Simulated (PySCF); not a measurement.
NMR shielding calculation of C4H5ClF2O

- system: C4H5ClF2O
- method: common gauge origin revPBE/6-311+G(2d,p) NMR shielding, non-relativistic, gas phase (PySCF 2.14.0)

Some settings of this run were made unusual or wrong on purpose. The geometry comes from this level: GFN2-xTB. Figures and captions count atoms from 1; the log counts them from 0 in places.

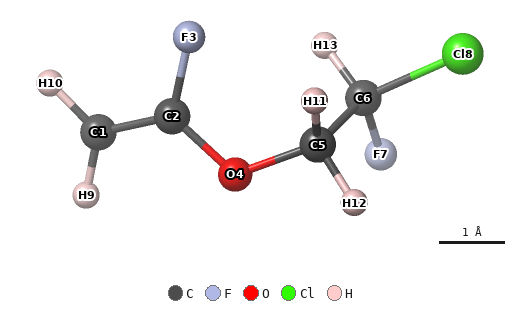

Figure 1. The structure as given in the input (ball-and-stick view, seen at a tilt; atoms are numbered from 1 in the order of the input). Bond lengths as drawn: C–C 1.32 to 1.53 Å, C–Cl 1.78 Å, C–F 1.35 to 1.36 Å, C–H 1.07 to 1.10 Å and C–O 1.34 to 1.41 Å.

The input:
```
{"job": {"kind": "nmr", "xc": "revPBE", "basis": "6-311+G(2d,p)", "pop": true, "gauge": [0, 0, 50], "scf": {"max_cycle": 78}}, "charge": 0, "multiplicity": 1}
C     -2.447895     0.180709     0.557852
C     -1.319198    -0.170426    -0.027134
F     -0.969717    -1.473904    -0.133399
O     -0.441280     0.680787    -0.585863
C      0.854238     0.212719    -0.887683
C      1.675552    -0.039318     0.378471
F      1.911836     1.128122     1.027413
Cl     3.240375    -0.762140    -0.066546
H     -2.708510     1.215726     0.645555
H     -3.119906    -0.564163     0.935238
H      0.826121    -0.708950    -1.479670
H      1.319112     1.012643    -1.467741
H      1.174884    -0.711318     1.085780
```

The first line tells a small driver script what to run in PySCF; the rest is the geometry in Å.

Hardware: 1 CPU thread, shared host.

Launch command:
```bash
OMP_NUM_THREADS=1 python <driver script> task.json out
```

Output:
```
final grid: 117856 points
cycle   1  E = -890.2834974380  dE =  1.048e+00  |g| = 9.213e-01  |ddm| = 3.942e+00
cycle   2  E = -889.8653653127  dE =  4.181e-01  |g| = 1.742e+00  |ddm| = 2.607e+00
cycle   3  E = -890.4213500137  dE = -5.560e-01  |g| = 2.294e-01  |ddm| = 1.821e+00
cycle   4  E = -890.4311711882  dE = -9.821e-03  |g| = 1.090e-01  |ddm| = 3.836e-01
cycle   5  E = -890.4329315753  dE = -1.760e-03  |g| = 4.586e-02  |ddm| = 1.194e-01
cycle   6  E = -890.4333562612  dE = -4.247e-04  |g| = 1.237e-02  |ddm| = 3.937e-02
cycle   7  E = -890.4333873387  dE = -3.108e-05  |g| = 5.012e-03  |ddm| = 1.318e-02
cycle   8  E = -890.4333921118  dE = -4.773e-06  |g| = 8.307e-04  |ddm| = 5.227e-03
cycle   9  E = -890.4333922259  dE = -1.141e-07  |g| = 4.148e-04  |ddm| = 1.301e-03
cycle  10  E = -890.4333922548  dE = -2.890e-08  |g| = 1.269e-04  |ddm| = 4.032e-04
cycle  11  E = -890.4333922576  dE = -2.741e-09  |g| = 3.823e-05  |ddm| = 1.576e-04
cycle  12  E = -890.4333922579  dE = -2.983e-10  |g| = 6.779e-06  |ddm| = 5.975e-05
converged SCF energy = -890.4333922579

GIAO shielding tensors (ppm)
atom      isotropic    diamagn.    paramagn.     s11        s22        s33       span
  0 C      319.830    1527.460   -1207.630    -91.763    381.231    670.020    761.783
  1 C      134.592     800.942    -666.350   -180.701     97.455    487.021    667.722
  2 F      187.385     427.042    -239.657   -441.196    178.249    825.100   1266.296
  3 O      -55.835    -676.933     621.097   -752.921   -117.274    702.690   1455.612
  4 C     -332.972   -1984.756    1651.784   -639.388   -556.342    196.814    836.202
  5 C      446.460    1383.577    -937.117   -342.888    610.767   1071.502   1414.390
  6 F      950.478    2682.630   -1732.152    -83.317   1301.521   1633.230   1716.547
  7 Cl      -9.974     799.299    -809.273  -2090.856   -205.987   2266.922   4357.778
  8 H      145.493     842.257    -696.764   -345.009    205.663    575.825    920.833
  9 H      263.724    1667.947   -1404.223   -251.081    396.205    646.048    897.129
 10 H     -579.283   -3651.302    3072.019   -993.848   -920.915    176.915   1170.763
 11 H     -543.915   -3516.381    2972.466  -1024.838   -839.176    232.269   1257.107
 12 H      727.743    3864.966   -3137.224   -141.556   1058.274   1266.510   1408.067
```

What the run reported:

```csv
quantity,value
outcome,converged
total energy,−890.433392 hartree
HOMO,−5.86 eV
LUMO,−0.96 eV
dipole moment,1.04 D
"isotropic shielding, C",−333.0 to 446.5 ppm
"isotropic shielding, F",187.4 to 950.5 ppm
"isotropic shielding, O",−55.8 ppm
"isotropic shielding, Cl",−10.0 ppm
"isotropic shielding, H",−579.3 to 727.7 ppm
wall time,49 s
peak memory,0.74 GiB
```

Some settings of this run were drawn to be unusual or wrong; see gauge = [0, 0, 50]. It converged; results that depend on the unusual settings are not reference values.

Hardware used: one thread of Intel Xeon Platinum 8488C. The machine was shared with other jobs.
